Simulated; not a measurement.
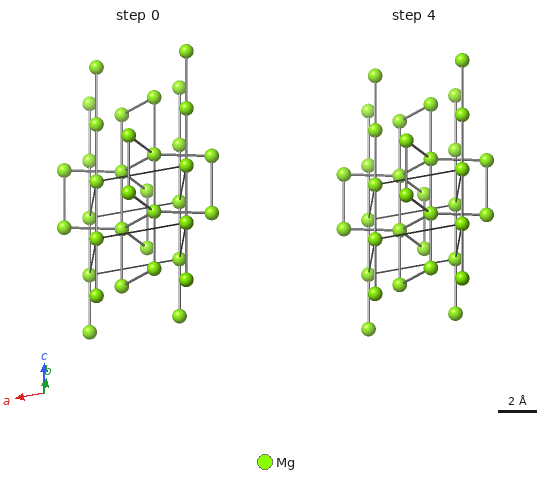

The structure of a crystal of Mg (built on the omega_191 type) before (left) and after (right) a relaxation, at one scale.

A ball-and-stick model of the cell of the calculation, repeated 1 × 1 × 2 with one cell outlined, seen from a free direction.

Case: omega type (P6/mmm, No. 191).

Computed with DFT PBE, scalar-relativistic, plane waves, PAW. (plane-wave cutoff 420 eV; k-point mesh 12 × 12 × 14; occupations gaussian; smearing width 0.1 eV; no spin polarisation; cell and atoms relaxed; force threshold 0.01 eV/Å; at most 80 steps)

Describe what moved and what it gained.

Answer. After 3 accepted moves (4 points after the start) the energy has fallen by 29.1 meV per atom. All forces vanish by symmetry, so only the cell relaxes. The pressure goes from −3.02 to −0.02 GPa. The SCF was repeated once at an unchanged geometry on a basis and grid sized afresh for the cell, which shifted the energy by 0.1 meV per atom at most. No atom moves by more than 0.005 Å relative to the cell. Cell: a = b 5.278 → 5.109 Å (−3.2 %), c 3.236 → 3.088 Å (−4.6 %). Volume −10.6 %. Some distances before and after: Mg–Mg 3.236 → 3.088 Å, Mg–Mg 3.047 → 2.950 Å. The space group stays P6/mmm (No. 191). The run took roughly 40 core-seconds on a shared host.
